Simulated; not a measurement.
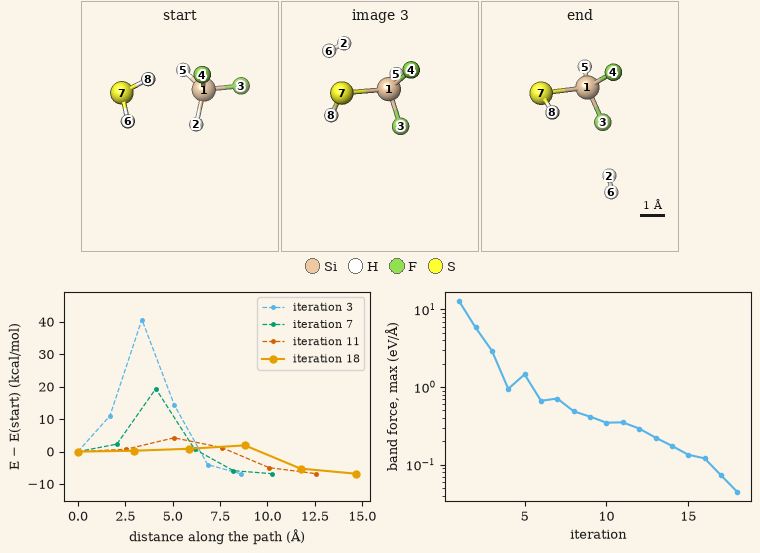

NEB run on SiH₄SF₂, made up at the start of SiH2F2 and H2S. Images are numbered from 0 (start) to 5 (end). The plot follows the band through its iterations. Style: ball-and-stick. Shown at a tilt.

All numbers below come from an electronic-structure code, RKS BLYP/cc-pVDZ. Run with 4 movable images; no climbing image; force threshold 0.05 eV/Å; iteration limit 60; starting path through a guess of the saddle point.

Judge this run.

The run is converged, with reservations. The band converged in 18 iterations. The largest component of the band force went from 13 to 0.044 eV/Å. No image climbed, so unless symmetry puts the highest image on the saddle point, the true maximum along this path can be higher. The first iteration put the highest image at 94.9 kcal/mol. Forward barrier 1.9 kcal/mol, backward barrier 8.7 kcal/mol, with image 3 at the top; the reaction energy is −6.8 kcal/mol.

Limits of the set-up: the start holds two separate molecules, 2.4 Å apart at their closest, whose relative position is a soft coordinate and is computed without a dispersion correction.

The run took 55 s on 2 threads of AMD EPYC 9R14 (Zen 4), with other jobs on the host, peak memory 0.14 GiB.
